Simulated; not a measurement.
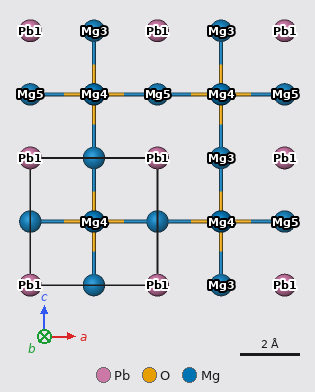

Solid Mg3PbO (built on the antiperovskite type), before the relaxation. A ball-and-stick model of the cell of the calculation, repeated 2 × 1 × 2 with one cell outlined, seen along the b axis.

These are results of DFT, r2SCAN+rVV10, plane waves, PAW, not measurements.

Input
```yaml
crystal:
  lattice:
    - [4.3819550674, 0.0, 0.0]
    - [0.0, 4.3819550674, 0.0]
    - [0.0, 0.0, 4.3819550674]
  atoms:
    - { symbol: Pb, position: [0.0, 0.0, 0.0] }
    - { symbol: O, position: [0.5, 0.5, 0.5] }
    - { symbol: Mg, position: [0.5, 0.5, 0.0] }
    - { symbol: Mg, position: [0.5, 0.0, 0.5] }
    - { symbol: Mg, position: [0.0, 0.5, 0.5] }
kpoints:
  mp_grid: { grid: [6, 6, 6] }
hamiltonian:
  xc: r2scan
  dispersion: rvv10
scf:
  occupations: { method: fermi_dirac, width: 0.03 }
relax:
  f_tol: 0.01
  cell: {}
  max_steps: 120
```

Launched with:
```bash
dft run input.yaml --threads 2 --pin off --max-ram 2211MiB --backend cpu --events-out ev --progress --plain --runs-dir out
```

> Predict the outcome.

The energy falls by 3.7 meV per cell of the calculation in 2 accepted moves (3 points after the start). All forces vanish by symmetry, so only the cell relaxes. The pressure goes from −0.99 to 0.01 GPa. The SCF was repeated once at an unchanged geometry on a basis and grid sized afresh for the cell, which shifted the energy by 0.2 meV per cell of the calculation at most. No atom moves by more than 0.005 Å relative to the cell. Cell: a = b = c 4.382 → 4.361 Å (−0.5 %). Volume −1.4 %. Near-neighbour distances that change, for instance: O2–Mg3 2.191 → 2.181 Å. The space group stays Pm-3m (No. 221).

Step by step:

```csv
step,"E − E(0), meV/atom","pressure, GPa","volume, Å³/atom",note
0,0.00,-0.99,16.828,
1,-0.74,-0.19,16.637,
2,-0.77,0.00,16.593,
3,-0.73,0.01,16.593,"same geometry, new basis"
```

Final geometry:

```xyz
5
Lattice="4.3615 0.0000 0.0000 0.0000 4.3615 0.0000 0.0000 0.0000 4.3615" Properties=species:S:1:pos:R:3 pbc="T T T"
Pb    0.0000    0.0000    0.0000
O     2.1807    2.1807    2.1807
Mg    2.1807    2.1807    0.0000
Mg    2.1807    0.0000    2.1807
Mg    0.0000    2.1807    2.1807
```

Time and hardware: the r2SCAN+rVV10 relaxation behind this (5 atoms in its input) took 22 s of wall time on 2 threads of Intel Xeon Platinum 8223CL (Skylake/Cascade Lake), with a peak memory of 0.65 GiB. The host was shared, and the program was a development build.
